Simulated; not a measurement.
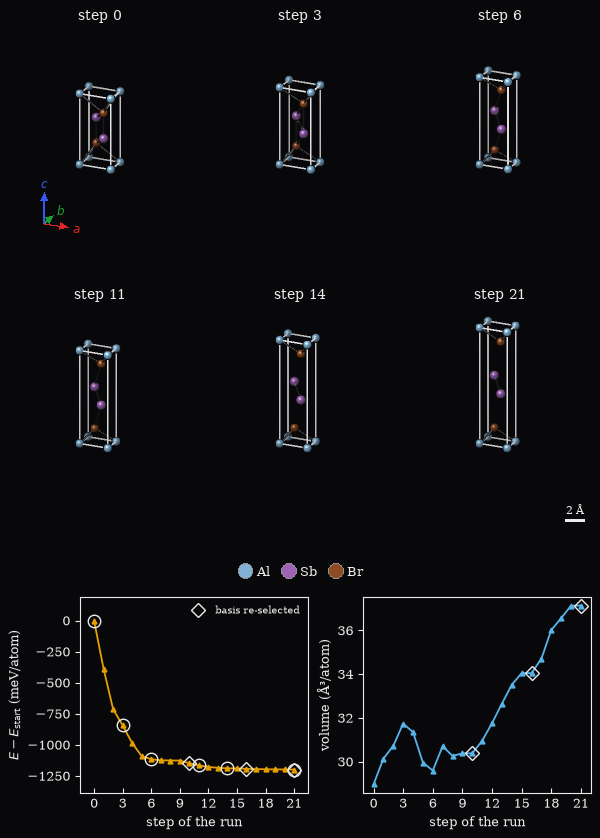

Frames of a relaxation of crystalline AlSb2Br2 (built on the EuMn2P2 type) (coarse preliminary run), marked on the history of the run. Style: ball-and-stick. Shown: the cell of the calculation, slightly off an axis.

Case: EuMn2P2 type (P-3m1, No. 164).

Computed with DFT PBE, scalar-relativistic, plane waves, PAW. Set-up: plane-wave cutoff 420 eV; k-point mesh 6 × 6 × 2; occupations gaussian; smearing width 0.1 eV; no spin polarisation; cell and atoms relaxed; force threshold 0.04 eV/Å; at most 70 steps.

Q: What happens along the run?

A: Over 18 accepted moves (21 points after the start) the energy falls by 1198 meV per atom. The largest force component goes from 4.5 to 0.013 eV/Å. Pressure: 9.58 GPa at the start and −0.01 GPa at the end. The SCF was repeated 3 times at an unchanged geometry on a basis and grid sized afresh for the cell, which shifted the energy by 21.6 meV per atom at most. The largest moves relative to the cell, 1.89 Å, are those of Br atoms. Largest moves by element: Br 1.89 Å, Sb 0.72 Å. Al stays in place. The drawn cell changes as follows: a = b 4.618 → 4.090 Å (−11.4 %), c 7.840 → 12.818 Å (+63.5 %); the volume changes by +28.2 %. Some distances before and after: Br–Sb 2.823 → 5.788 Å, Br–Sb 2.827 → 4.769 Å, Al–Br 3.356 → 2.767 Å, Sb–Sb 3.263 → 2.878 Å. Near contacts open, among them: Br–Sb (2.82 → 5.79 Å), Br–Sb (2.83 → 4.77 Å). The space group stays P-3m1 (No. 164). Energy changes below include the shifts from bases selected anew. From step 0 to 3: Br atoms move most (0.52 Å), volume +9.6 %, energy −843 meV per atom. From step 3 to 6: Br atoms move most (0.61 Å), volume −6.7 %, energy −273 meV per atom. From step 6 to 11: Sb atoms move most (0.08 Å), volume +4.6 %, energy −49.8 meV per atom. From step 11 to 14: Br atoms move most (0.10 Å), volume +8.3 %, energy −23.7 meV per atom. From step 14 to 21: Br atoms move most (0.15 Å), volume +10.8 %, energy −9.3 meV per atom.

Limits of the set-up: the k-point mesh may be coarse for a cell with partly filled bands.

The PBE cell relaxation behind this (5 atoms in its input) took 1.9 min (wall time) on one thread of Arm Neoverse V2, with a peak memory of 0.43 GiB. The command was `dft run input.yaml --threads 1 --pin off --max-ram 2560MiB --backend cpu --events-out ev --progress --plain --runs-dir out`. The host was shared with other jobs. The program was a development build.
